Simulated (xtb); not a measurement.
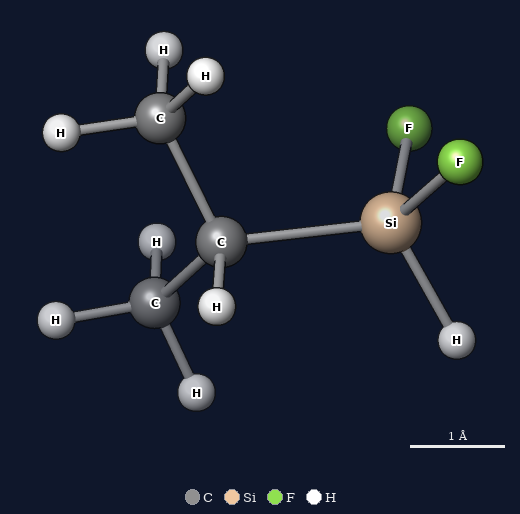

The structure (ball-and-stick view, seen at a tilt). Bond lengths as drawn: C–C 1.53 Å, C–H 1.09 to 1.10 Å, C–Si 1.85 Å, F–Si 1.59 Å and H–Si 1.48 Å.

## Run report: C3H8F2Si (charge +1), energy and gradient calculation

C3H8F2Si, charge +1, multiplicity 2, computed with GFN2-xTB (xtb 6.7.1).

The geometry is that of the parent species in another charge or spin state. The geometry comes from this level: PBE0-D4/def2-TZVP.

Input file (input.xyz):
```
14

C     -1.516400    -0.108500    -0.077500
C     -0.089000     0.049800     0.445900
C      0.644400    -1.290600     0.511300
Si     0.880800     1.276200    -0.551200
F      0.992300     0.778400    -2.060400
F      0.124100     2.676600    -0.589400
H     -1.520000    -0.509400    -1.094600
H     -2.054800     0.841600    -0.091500
H     -2.080000    -0.803900     0.551400
H     -0.133300     0.471100     1.460200
H      0.716600    -1.748000    -0.479200
H      0.108200    -1.991200     1.157800
H      1.659300    -1.189600     0.905600
H      2.255000     1.518200    -0.059600
```

File .CHRG:
```
1
```

File .UHF:
```
1
```

Hardware: 1 thread of Intel Xeon (Granite Rapids), 120 GiB of memory available, shared host.

Launch command:
```bash
xtb input.xyz --gfn 2 --grad > input.out 2> xtb.err
```

Output:
```
* xtb version 6.7.1
   ID    Z sym.   atoms
    1    6 C      1-3
    2   14 Si     4
    3    9 F      5, 6
    4    1 H      7-14

           -------------------------------------------------
          |                Calculation Setup                |
           -------------------------------------------------

          program call               : xtb input.xyz --gfn 2 --grad
          coordinate file            : input.xyz
          omp threads                :                     1

           -------------------------------------------------
          |                 G F N 2 - x T B                 |
           -------------------------------------------------

      * Hamiltonian:
        H0-scaling (s, p, d)           1.850000    2.230000    2.230000
        zeta-weighting                 0.500000
      * Dispersion:
        s8                             2.700000
        a1                             0.520000
        a2                             5.000000
        s9                             5.000000
      * Repulsion:
        kExp                           1.500000    1.000000
        rExp                           1.000000
      * Coulomb:
        alpha                          2.000000
        third order                    shell-resolved
        anisotropic                    true
        a3                             3.000000
        a5                             4.000000
        cn-shift                       1.200000
        cn-exp                         4.000000
        max-rad                        5.000000

          ...................................................
          :                      SETUP                      :
          :.................................................:
          :  # basis functions                  38          :
          :  # atomic orbitals                  37          :
          :  # shells                           21          :
          :  # electrons                        37          :
          :  max. iterations                   250          :
          :  Hamiltonian                  GFN2-xTB          :
          :  restarted?                      false          :
          :  GBSA solvation                  false          :
          :  PC potential                    false          :
          :  electronic temp.          300.0000000     K    :
          :  accuracy                    1.0000000          :
          :  -> integral cutoff          0.2500000E+02      :
          :  -> integral neglect         0.1000000E-07      :
          :  -> SCF convergence          0.1000000E-05 Eh   :
          :  -> wf. convergence          0.1000000E-03 e    :
          :  Broyden damping             0.4000000          :
          :  net charge                          1          :
          :  unpaired electrons                  1          :
          ...................................................

 iter      E             dE          RMSdq      gap      omega  full diag
   1    -21.3877789 -0.213878E+02  0.533E+00    7.64       0.0  T
   2    -21.4803372 -0.925583E-01  0.289E+00    6.22       1.0  T
   3    -21.4805397 -0.202562E-03  0.171E+00    6.87       1.0  T
   4    -21.4982576 -0.177178E-01  0.790E-01    6.31       1.0  T
   5    -21.5005192 -0.226163E-02  0.498E-01    6.49       1.0  T
   6    -21.5005216 -0.244536E-05  0.148E-01    6.43       1.0  T
   7    -21.5006042 -0.825369E-04  0.879E-02    6.49       1.0  T
   8    -21.5006305 -0.262826E-04  0.170E-02    6.47       1.6  T
   9    -21.5006314 -0.898705E-06  0.656E-03    6.47       4.1  T
  10    -21.5006313  0.277817E-07  0.438E-03    6.47       6.1  T
  11    -21.5006315 -0.160252E-06  0.124E-03    6.47      21.6  T
  12    -21.5006315  0.529851E-08  0.127E-03    6.47      21.1  T
  13    -21.5006315 -0.163982E-07  0.170E-04    6.47     157.4  T
  14    -21.5006315  0.178986E-09  0.141E-04    6.47     189.4  T

   *** convergence criteria satisfied after 14 iterations ***

         #    Occupation            Energy/Eh            Energy/eV
      -------------------------------------------------------------
         1        2.0000           -1.1021725             -29.9916
       ...           ...                  ...                  ...
        13        2.0000           -0.7040010             -19.1568
        14        2.0000           -0.6933510             -18.8670
        15        2.0000           -0.6716681             -18.2770
        16        2.0000           -0.6639689             -18.0675
        17        2.0000           -0.6485099             -17.6469
        18        2.0000           -0.6444068             -17.5352
        19        1.0000           -0.6174381             -16.8013 (HOMO)
        20                         -0.3797272             -10.3329 (LUMO)
        21                         -0.3765783             -10.2472
        22                         -0.3319906              -9.0339
        23                         -0.2291461              -6.2354
        24                         -0.2003491              -5.4518
       ...                                ...                  ...
        37                          0.7895612              21.4851
      -------------------------------------------------------------
                  HL-Gap            0.2377109 Eh            6.4684 eV
             Fermi-level           -0.5647494 Eh          -15.3676 eV

 SCC (total)                   0 d,  0 h,  0 min,  0.006 sec
 SCC setup                      ...        0 min,  0.000 sec (  1.067%)
 Dispersion                     ...        0 min,  0.000 sec (  0.732%)
 classical contributions        ...        0 min,  0.000 sec (  0.245%)
 integral evaluation            ...        0 min,  0.001 sec ( 15.292%)
 iterations                     ...        0 min,  0.003 sec ( 51.678%)
 molecular gradient             ...        0 min,  0.002 sec ( 29.743%)
 printout                       ...        0 min,  0.000 sec (  1.115%)

         :::::::::::::::::::::::::::::::::::::::::::::::::::::
         ::                     SUMMARY                     ::
         :::::::::::::::::::::::::::::::::::::::::::::::::::::
         :: total energy             -21.307735510463 Eh    ::
         :: gradient norm              0.102577468566 Eh/a0 ::
         :: HOMO-LUMO gap              6.468443189192 eV    ::
         ::.................................................::
         :: SCC energy               -21.500613900241 Eh    ::
         :: -> isotropic ES            0.130328965270 Eh    ::
         :: -> anisotropic ES         -0.006367771168 Eh    ::
         :: -> anisotropic XC          0.005585162605 Eh    ::
         :: -> dispersion             -0.007012961387 Eh    ::
         :: repulsion energy           0.192878389778 Eh    ::
         :: add. restraining           0.000000000000 Eh    ::
         :: total charge               1.000000000000 e     ::
         :::::::::::::::::::::::::::::::::::::::::::::::::::::

           -------------------------------------------------
          |                Property Printout                |
           -------------------------------------------------

    * Orbital Energies and Occupations

         #    Occupation            Energy/Eh            Energy/eV
      -------------------------------------------------------------
         1        2.0000           -1.1021725             -29.9916
       ...           ...                  ...                  ...
         7        2.0000           -0.7342852             -19.9809
         8        2.0000           -0.7294684             -19.8498
         9        2.0000           -0.7276625             -19.8007
        10        2.0000           -0.7167014             -19.5024
        11        2.0000           -0.7112979             -19.3554
        12        2.0000           -0.7049204             -19.1819
        13        2.0000           -0.7040010             -19.1568
        14        2.0000           -0.6933510             -18.8670
        15        2.0000           -0.6716681             -18.2770
        16        2.0000           -0.6639689             -18.0675
        17        2.0000           -0.6485099             -17.6469
        18        2.0000           -0.6444068             -17.5352
        19        1.0000           -0.6174381             -16.8013 (HOMO)
        20                         -0.3797272             -10.3329 (LUMO)
        21                         -0.3765783             -10.2472
        22                         -0.3319906              -9.0339
        23                         -0.2291461              -6.2354
        24                         -0.2003491              -5.4518
        25                         -0.1185785              -3.2267
        26                         -0.0772484              -2.1020
        27                         -0.0661565              -1.8002
        28                         -0.0268716              -0.7312
        29                          0.0060680               0.1651
        30                          0.0091649               0.2494
       ...                                ...                  ...
        37                          0.7895612              21.4851
      -------------------------------------------------------------
                  HL-Gap            0.2377109 Eh            6.4684 eV
             Fermi-level           -0.5647494 Eh          -15.3676 eV

     #   Z          covCN         q      C6AA      α(0)
     1   6 C        3.777    -0.134    23.096     6.847
     2   6 C        3.753    -0.046    21.452     6.605
     3   6 C        3.782    -0.142    23.248     6.868
     4  14 Si       3.265     0.694   120.553    22.573
     5   9 F        0.705    -0.169    10.934     3.905
     6   9 F        0.705    -0.170    10.938     3.905
     7   1 H        0.924     0.120     1.614     1.987
     8   1 H        0.924     0.106     1.727     2.055
     9   1 H        0.924     0.162     1.315     1.793
    10   1 H        0.924     0.128     1.554     1.949
    11   1 H        0.924     0.116     1.650     2.009
    12   1 H        0.924     0.154     1.362     1.825
    13   1 H        0.924     0.094     1.841     2.122
    14   1 H        0.914     0.087     1.913     2.163

 Mol. C6AA /au·bohr⁶  :       1711.489917
 Mol. C8AA /au·bohr⁸  :      52079.472425
 Mol. α(0) /au        :         66.606814

Wiberg/Mayer (AO) data.
largest (>0.10) Wiberg bond orders for each atom

 ---------------------------------------------------------------------------
     #   Z sym  total        # sym  WBO       # sym  WBO       # sym  WBO
 ---------------------------------------------------------------------------
     1   6 C    3.969 --     2 C    1.079     8 H    0.970     7 H    0.942
                             9 H    0.856
     2   6 C    3.897 --     1 C    1.079     3 C    1.079    10 H    0.915
                             4 Si   0.637
     3   6 C    3.974 --     2 C    1.079    13 H    0.975    11 H    0.945
                            12 H    0.870
     4  14 Si   3.961 --     5 F    1.203     6 F    1.202    14 H    0.781
                             2 C    0.637
     5   9 F    1.341 --     4 Si   1.203
     6   9 F    1.340 --     4 Si   1.202
     7   1 H    0.985 --     1 C    0.942
     8   1 H    0.989 --     1 C    0.970
     9   1 H    0.967 --     1 C    0.856
    10   1 H    0.982 --     2 C    0.915
    11   1 H    0.986 --     3 C    0.945
    12   1 H    0.971 --     3 C    0.870
    13   1 H    0.991 --     3 C    0.975
    14   1 H    0.985 --     4 Si   0.781
 ---------------------------------------------------------------------------

Topologies differ in total number of bonds
Writing topology from bond orders to xtbtopo.mol

molecular dipole:
                 x           y           z       tot (Debye)
 q only:        0.442      -0.069       0.608
   full:        0.313      -0.270       0.833       2.363
molecular quadrupole (traceless):
                xx          xy          yy          xz          yz          zz
 q only:        5.552       4.249      -0.235       0.426      -0.808      -5.317
  q+dip:        6.475       4.157      -1.737       1.159       0.249      -4.738
   full:        6.240       4.602      -1.202       0.579      -0.499      -5.039

           -------------------------------------------------
          | TOTAL ENERGY              -21.307735510463 Eh   |
          | GRADIENT NORM               0.102577468566 Eh/α |
          | HOMO-LUMO GAP               6.468443189192 eV   |
           -------------------------------------------------

------------------------------------------------------------------------
------------------------------------------------------------------------
 total:
 *  cpu-time:     0 d,  0 h,  0 min,  0.013 sec
 * ratio c/w:     1.000 speedup
 SCF:
 *  cpu-time:     0 d,  0 h,  0 min,  0.006 sec
 * ratio c/w:     1.000 speedup
```

Standard error:
```
normal termination of xtb
```

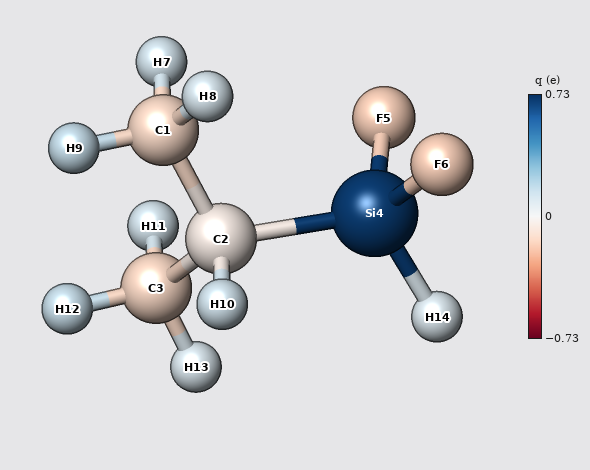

Mulliken charges, as the colour of each atom (ball-and-stick view, seen at a tilt; atoms are numbered from 1 in the order of the input). By element: C −0.14 to −0.05, Si +0.69, F −0.17 and H +0.09 to +0.16 e.

Summary:

- outcome: converged
- electrons treated: 37
- total energy: −21.307736 hartree
- dispersion energy: −0.007013 hartree
- basis functions: 38
- largest force: 3.697 eV/Å
- peak memory: 0.068 GiB
